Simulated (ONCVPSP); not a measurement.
**Pseudopotential generation for nickel: ONCV, PBEsol**

Task: generate the file, and judge it by its errors in other configurations, its logarithmic derivatives, its ghosts and its cutoff.

The numbers are computed with ONCVPSP 4.0.1.1 (patched build) (PBEsol, scalar-relativistic, spin-unpolarised reference atom).

### 1 The design

Typed settings, in words:

```
element                 : nickel (Ni, Z = 28)
type                    : optimised norm-conserving Vanderbilt (ONCV)
frozen core             : [Ne]
valence charge          : 18
reference configuration : 3s2 3p6 3d8 4s1.5 4p0.5
partial waves           : 3s+4s: rc 1.30 bohr, ncon 4, nbas 8, qcut 7.5 1/bohr, 2 projectors; 3p+4p: rc 1.60 bohr, ncon 4, nbas 8, qcut 6.9 1/bohr, 2 projectors; 3d: rc 1.30 bohr, ncon 5, nbas 9, qcut 9.9 1/bohr, 2 projectors, debl 3.8 Ha
local potential         : polynomial inside 1.30 bohr (lpopt 5, dvloc0 3 Ha)
core correction         : Teter function fitted to the true core (icmod 2), fcfact 0.2
```

The nodes and maxima of the atom's own shells, from an earlier all-electron run, set the scale for the radii.

All-electron outer shells of the reference configuration (PBEsol, scalar-relativistic, ld1.x):

```csv
shell,level (eV),outermost node (bohr),outermost maximum (bohr)
2s,-981.84,0.07,0.21
2p,-845.16,–,0.16
3s,-111.81,0.30,0.64
3p,-72.30,0.27,0.65
3d,-9.91,–,0.63
4s,-6.32,0.92,2.21
4p,-1.69,1.00,3.06
```

### 2 The generation run

Input file Ni.dat:

```
# ATOM AND REFERENCE CONFIGURATION
# atsym  z   nc   nv     iexc    psfile
  Ni 28.00    3    5  -116133      upf
#
#   n    l    f
    1    0    2.00
    2    0    2.00
    2    1    6.00
    3    0    2.00
    3    1    6.00
    3    2    8.00
    4    0    1.50
    4    1    0.50
#
# PSEUDOPOTENTIAL AND OPTIMIZATION
# lmax
    2
#
#   l,   rc,      ep,       ncon, nbas, qcut
    0    1.30    0.00    4    8    7.50
    1    1.60    0.00    4    8    6.90
    2    1.30    0.00    5    9    9.90
#
# LOCAL POTENTIAL
# lloc, lpopt,  rc(5),   dvloc0
    4    5    1.30    3.00
#
# VANDERBILT-KLEINMAN-BYLANDER PROJECTORs
# l, nproj, debl
    0    2    0.70
    1    2    3.50
    2    2    3.80
#
# MODEL CORE CHARGE
# icmod, fcfact, rcfact
    2    0.20    1.05
#
# LOG DERIVATIVE ANALYSIS
# epsh1, epsh2, depsh
   -6.00    5.00    0.04
#
# OUTPUT GRID
# rlmax, drl
    6.00    0.01
#
# TEST CONFIGURATIONS
# ncnf
    4
# nvcnf
#   n    l    f
    5
    3    0    2.00
    3    1    6.00
    3    2    8.00
    4    0    2.00
    4    1    0.00
#
    5
    3    0    2.00
    3    1    6.00
    3    2    8.00
    4    0    1.00
    4    1    0.00
#
    5
    3    0    2.00
    3    1    6.00
    3    2    8.00
    4    0    0.00
    4    1    0.00
#
    5
    3    0    2.00
    3    1    6.00
    3    2    8.00
    4    0    1.00
    4    1    1.00
#
```

Started as:

```console
$ oncvpsp.x < Ni.dat > Ni.out
```

Output in Ni.out (without the consistency checks and plot data):

```text
ONCVPSP  (Optimized Norm-Conservinng Vanderbilt PSeudopotential)
scalar-relativistic version 4.0.1.1, modified

#   n    l    f        energy (Ha)
    1    0    2.00    -3.0154226E+02
    2    0    2.00    -3.6082112E+01
    2    1    6.00    -3.1058905E+01
    3    0    2.00    -4.1091058E+00
    3    1    6.00    -2.6567827E+00
    3    2    8.00    -3.6433245E-01
    4    0    1.50    -2.3241442E-01
    4    1    0.50    -6.2073005E-02

Reference configufation results
  iterations    35
  all-electron total energy (Ha)   -1.51915222D+03

Begin loop to  construct optimized pseudo wave functions
and semi-local pseudopoentials for all angular momenta

Calculating optimized projector #   1

 for l=   0

    Fraction of norm inside rc  0.960231
    Optimizing pswf for qcut=   7.49 a_B^-1,  ecut=  28.02 Ha
    Residual kinetic energy error=  6.30D-05 Ha

    Energy error per electron        Cutoff
         Ha          eV             Ha
         0.01000     0.27211       11.23
         0.00100     0.02721       14.34
         0.00010     0.00272       25.76
         0.00001     0.00027       96.31

Calculating optimized projector #   2

 for l=   0

    Fraction of norm inside rc  0.047607
    Optimizing pswf for qcut=   7.49 a_B^-1,  ecut=  28.02 Ha
    Residual kinetic energy error=  7.90D-05 Ha

    Energy error per electron        Cutoff
         Ha          eV             Ha
         0.01000     0.27211        8.33
         0.00100     0.02721       12.18
         0.00010     0.00272       26.95
         0.00001     0.00027       84.35

Calculating optimized projector #   1

 for l=   1

    Fraction of norm inside rc  0.980708
    Optimizing pswf for qcut=   6.91 a_B^-1,  ecut=  23.84 Ha
    Residual kinetic energy error=  8.74D-04 Ha

    Energy error per electron        Cutoff
         Ha          eV             Ha
         0.01000     0.27211       19.46
         0.00100     0.02721       23.86
         0.00010     0.00272       72.85
         0.00001     0.00027       88.80

Calculating optimized projector #   2

 for l=   1

    Fraction of norm inside rc  0.031931
    Optimizing pswf for qcut=   6.91 a_B^-1,  ecut=  23.84 Ha
    Residual kinetic energy error=  1.74D-04 Ha

    Energy error per electron        Cutoff
         Ha          eV             Ha
         0.01000     0.27211       14.35
         0.00100     0.02721       20.15
         0.00010     0.00272       25.73
         0.00001     0.00027       71.41

   Wellstate for l =  2  n =  5
     eigenvalue =   3.4357
     asymptotic potential =   3.9357
     half-point radius =  2.6334

Calculating optimized projector #   1

 for l=   2

    Fraction of norm inside rc  0.768002
    Optimizing pswf for qcut=   9.89 a_B^-1,  ecut=  48.95 Ha
    Residual kinetic energy error=  3.07D-03 Ha

    Energy error per electron        Cutoff
         Ha          eV             Ha
         0.01000     0.27211       44.13
         0.00100     0.02721       95.74
         0.00010     0.00272      170.52
         0.00001     0.00027      189.29

Calculating optimized projector #   2

 for l=   2

    Fraction of norm inside rc  0.110339
    Optimizing pswf for qcut=   9.89 a_B^-1,  ecut=  48.95 Ha
    Residual kinetic energy error=  7.50D-03 Ha

    Energy error per electron        Cutoff
         Ha          eV             Ha
         0.01000     0.27211       47.45
         0.00100     0.02721      111.98
         0.00010     0.00272      205.22
         0.00001     0.00027      229.73

Construct Vanderbilt / Kleinmman-Bylander projectors

B matrix Hermiticity error, ll=   0
   1   2    4.2378E-04

  Orthonormal projector coefficients  3.8135E+00 -2.6277E+00

B matrix Hermiticity error, ll=   1
   1   2    1.5764E-04

  Orthonormal projector coefficients -5.2813E+00 -1.7852E+00

B matrix Hermiticity error, ll=   2
   1   2   -3.9388E-04

  Orthonormal projector coefficients -1.5287E+01 -5.5992E+00

Model core correction analysis
  based on d2Exc/dn_idn_j

d2excae - all-electron derivatives

   -4.265535D-02   -3.975023D-02   -2.933059D-02   -1.971523D-03
   -7.106572D-04
   -3.975041D-02   -3.824922D-02   -2.896176D-02   -2.391539D-03
   -8.111063D-04
   -2.933097D-02   -2.896198D-02   -2.679543D-02   -7.075567D-03
   -2.781971D-03
   -1.971443D-03   -2.391349D-03   -7.073795D-03   -3.390517D-02
   -2.565944D-02
   -7.106612D-04   -8.110834D-04   -2.780571D-03   -2.565029D-02
   -3.319859D-02

d2excps - pseudofunction derivatives with no core correction

   -5.831206D-02   -3.864122D-02   -3.048796D-02   -3.231509D-03
   -8.601476D-04
   -3.864249D-02   -3.760702D-02   -3.129855D-02   -2.292845D-03
   -7.949471D-04
   -3.048806D-02   -3.129872D-02   -2.851599D-02   -7.014913D-03
   -2.839149D-03
   -3.232800D-03   -2.292642D-03   -7.013145D-03   -3.397598D-02
   -2.566093D-02
   -8.602034D-04   -7.949206D-04   -2.837751D-03   -2.565178D-02
   -3.319940D-02

rms 2nd derivative error    3.273066E-03

amplitude prefactor, scale prefactor
    7.6814    1.2348

d2excps - pseudofunction derivatives with core correction

   -4.136100D-02   -3.525072D-02   -2.897676D-02   -2.112410D-03
   -7.423021D-04
   -3.525075D-02   -3.649958D-02   -3.069399D-02   -2.079399D-03
   -7.567569D-04
   -2.897692D-02   -3.069414D-02   -2.815868D-02   -6.922272D-03
   -2.818207D-03
   -2.112329D-03   -2.079191D-03   -6.920501D-03   -3.390179D-02
   -2.565353D-02
   -7.423041D-04   -7.567297D-04   -2.816810D-03   -2.564438D-02
   -3.319811D-02

rms 2nd derivative error    1.464668E-03

Pseudoatom total energy -164.582847

Diagnostic tests using Vanderbilt-Kleinman-Bylander pseudopotentials
  1 or more projectors used as specified by nproj input data

   l    rcore       rmatch      e in        delta e   norm test  slope test

   0   1.3038628   1.3434509  -4.1091058   0.0000115   1.0001981   1.0001790
   0   1.3038628   1.3434509  -0.2324144   0.0000052   1.0000398   1.0000317

   1   1.6075378   1.6563462  -2.6567827   0.0000001   1.0002256   1.0002131
   1   1.6075378   1.6563462  -0.0620730   0.0000019   1.0000292   1.0000244

   2   1.3038628   1.3434509  -0.3643324  -0.0000037   1.0001227   1.0001349
   2   1.3038628   1.3434509   3.4356675   0.0001101   1.0001766   1.0001766

 Testing for bound ghosts
   n   l    E NL Schr. Eq   E Basis Diag.   E Cutoff

   1   0       -4.109094       -4.109094    155.51
   2   0       -0.232409       -0.106754    155.51

   2   1       -2.656783       -2.656777    118.06
   3   1       -0.062071        0.051534    118.06

   3   2       -0.364336       -0.360573    260.78

 Testing for highly-localized positive-energy ghosts
       l    <radius>/rc     E Basis Diag.   E Cutoff

Test configuration 0

   n   l     f        eae           eps        diff
   1   0  2.0000 -301.54225728
   2   0  2.0000  -36.08211239
   2   1  6.0000  -31.05890544
   3   0  2.0000   -4.10910577   -4.10909431    1.15D-05
   3   1  6.0000   -2.65678266   -2.65678254    1.13D-07
   3   2  8.0000   -0.36433245   -0.36433610   -3.66D-06
   4   0  1.5000   -0.23241442   -0.23240923    5.18D-06
   4   1  0.5000   -0.06207301   -0.06207107    1.94D-06

    Total energies and differences
      AE_ref= -1.51915222D+03  AE_tst= -1.51915222D+03  dif=  0.00D+00
      PS_ref= -1.64582847D+02  PS_tst= -1.64582847D+02  dif=  2.96D-10
      PSP excitation error= -2.96D-10

Test configuration 1

   n   l     f        eae           eps        diff
   1   0  2.0000 -301.50409289
   2   0  2.0000  -36.04595739
   2   1  6.0000  -31.02262425
   3   0  2.0000   -4.07099776   -4.07065659    3.41D-04
   3   1  6.0000   -2.61856205   -2.61834121    2.21D-04
   3   2  8.0000   -0.32709799   -0.32703385    6.41D-05
   4   0  2.0000   -0.20809704   -0.20810240   -5.36D-06

    Total energies and differences
      AE_ref= -1.51915222D+03  AE_tst= -1.51923584D+03  dif= -8.36D-02
      PS_ref= -1.64582847D+02  PS_tst= -1.64666478D+02  dif= -8.36D-02
      PSP excitation error=  6.85D-06

Test configuration 2

   n   l     f        eae           eps        diff
   1   0  2.0000 -301.84076310
   2   0  2.0000  -36.37529413
   2   1  6.0000  -31.35257772
   3   0  2.0000   -4.40592003   -4.40599464   -7.46D-05
   3   1  6.0000   -2.95400625   -2.95440372   -3.97D-04
   3   2  8.0000   -0.65982914   -0.66001038   -1.81D-04
   4   0  1.0000   -0.48425497   -0.48419994    5.50D-05

    Total energies and differences
      AE_ref= -1.51915222D+03  AE_tst= -1.51889271D+03  dif=  2.60D-01
      PS_ref= -1.64582847D+02  PS_tst= -1.64323329D+02  dif=  2.60D-01
      PSP excitation error= -6.89D-06

Test configuration 3

   n   l     f        eae           eps        diff
   1   0  2.0000 -302.23184236
   2   0  2.0000  -36.75496809
   2   1  6.0000  -31.73320281
   3   0  2.0000   -4.79274460   -4.79384177   -1.10D-03
   3   1  6.0000   -3.34120912   -3.34259323   -1.38D-03
   3   2  8.0000   -1.04147512   -1.04214523   -6.70D-04

    Total energies and differences
      AE_ref= -1.51915222D+03  AE_tst= -1.51825836D+03  dif=  8.94D-01
      PS_ref= -1.64582847D+02  PS_tst= -1.63689022D+02  dif=  8.94D-01
      PSP excitation error=  2.90D-05

Test configuration 4

   n   l     f        eae           eps        diff
   1   0  2.0000 -301.57677348
   2   0  2.0000  -36.11465724
   2   1  6.0000  -31.09156462
   3   0  2.0000   -4.14360742   -4.14399156   -3.84D-04
   3   1  6.0000   -2.69137557   -2.69161735   -2.42D-04
   3   2  8.0000   -0.39786537   -0.39795302   -8.76D-05
   4   0  1.0000   -0.25334737   -0.25334050    6.87D-06
   4   1  1.0000   -0.07759178   -0.07758391    7.87D-06

    Total energies and differences
      AE_ref= -1.51915222D+03  AE_tst= -1.51906567D+03  dif=  8.65D-02
      PS_ref= -1.64582847D+02  PS_tst= -1.64496292D+02  dif=  8.66D-02
      PSP excitation error= -7.67D-06
```

Wall time 7.5 s (1 thread of Neoverse-N1, shared host).

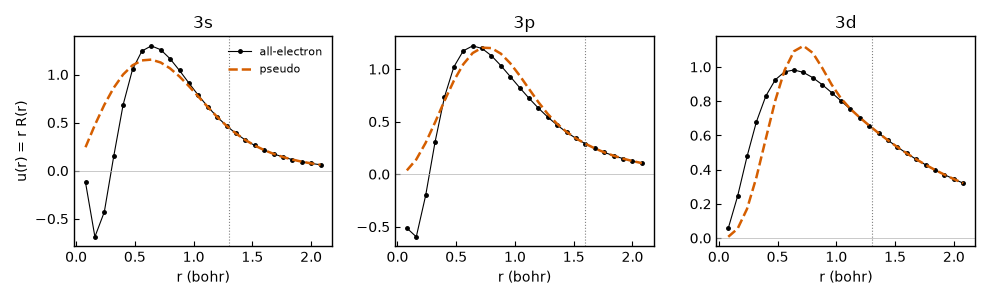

All-electron and pseudo partial waves (3s, 3p, 3d), with the matching radii dotted. The curves join 26 sampled radii, too few to resolve the innermost nodes.

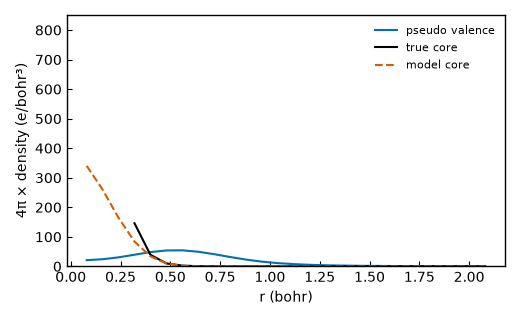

Valence density, true core and model core. The true core is left out near the nucleus, where the program caps it.

### 3 Transferability, from the output's test configurations

The tests as a table, with energies relative to 3s2 3p6 3d8 4s1.5 4p0.5.

```tsv
valence configuration	charge	ΔE all-electron (eV)	error AE − PS (meV)
3s2 3p6 3d8 4s2 4p0	0	-2.276	+0.2
3s2 3p6 3d8 4s1 4p0	+1	7.062	-0.2
3s2 3p6 3d8 4s0 4p0	+2	24.323	+0.8
3s2 3p6 3d8 4s1 4p1	0	2.355	-0.2
```

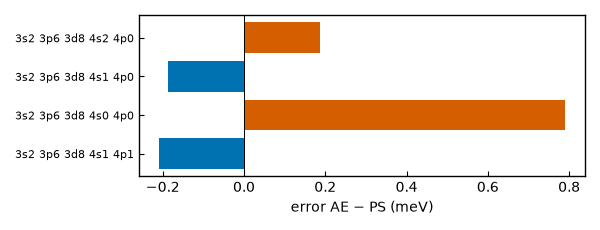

Error of the potential in each test configuration.

### 4 Scattering by logarithmic derivatives

Taken from the files of the generation run. The phase is arctan(r·R′/R) of the radial function R, unwrapped, with energies in Ha. A pole is an energy at which the radial function vanishes at the test radius. The pseudo phase is shifted by a multiple of π to meet the all-electron one at the reference energy. Levels narrower than the energy grid can be missing from the poles. The last column is the largest difference on the grid between −0.5 and +0.5 Ha.

| channel | radius (bohr) | reference (Ha) | poles AE | poles PS | window around the reference with phases within 0.05 rad (Ha) | largest difference near zero (rad) |
| --- | --- | --- | --- | --- | --- | --- |
| s | 1.32 | -0.23 | -3.62 | -3.62 | the whole range | 0.000 |
| p | 1.63 | -0.06 | -2.49 | -2.49 | the whole range | 0.000 |
| d | 1.32 | -0.36 | 0.48 | 0.49 | the whole range | 0.000 |

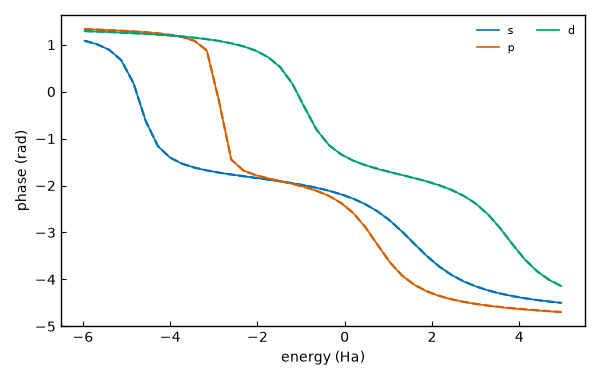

Phases by channel: all-electron solid, pseudo dashed.

### 5 Plane-wave cutoff and ghosts

From the same output: the cutoffs (Ha) at which the residual kinetic energy of the hardest occupied pseudo-wave falls to 1 and 0.1 mHa per electron are 96 Ha and 171 Ha.

The program's own ghost test: no bound ghost flagged; no localised positive-energy state flagged.

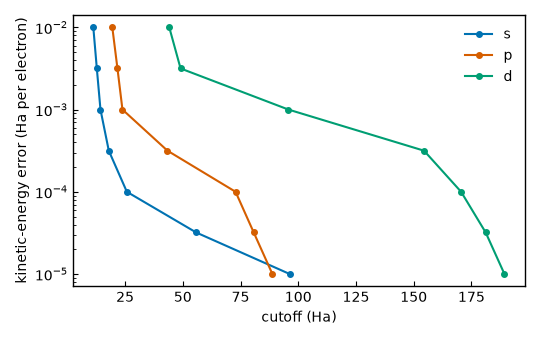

Convergence profile of the first projector's wave in each channel.

### 6 Outcome

| quantity | value |
| --- | --- |
| cutoffs for 1 and 0.1 mHa per electron, occupied waves | 96 Ha and 171 Ha |
| bound ghosts | none found |
| GHOST(+) flags | none at low energy |
| largest test error (AE − PS) | +0.8 meV, for 3s2 3p6 3d8 4s0 4p0 |
| largest phase difference near zero energy, channels read | 0.000 rad |
| rms error of d²Exc/dn², without and with the model core | 3.27 and 1.46 mHa |

By total energies transferability is very good: the largest error is 0.8 meV on 24.3 eV, for 3s2 3p6 3d8 4s0 4p0. By its cutoff, 96 Ha for the looser tolerance, it is very hard. At the looser tolerance the 3d wave is the slowest; 3p needs 24 Ha. It is free of bound ghosts as far as tested. Near zero energy the phases of the channels with partial waves agree within 0.001 rad. These are tests on the free atom; a crystal test is still owed.
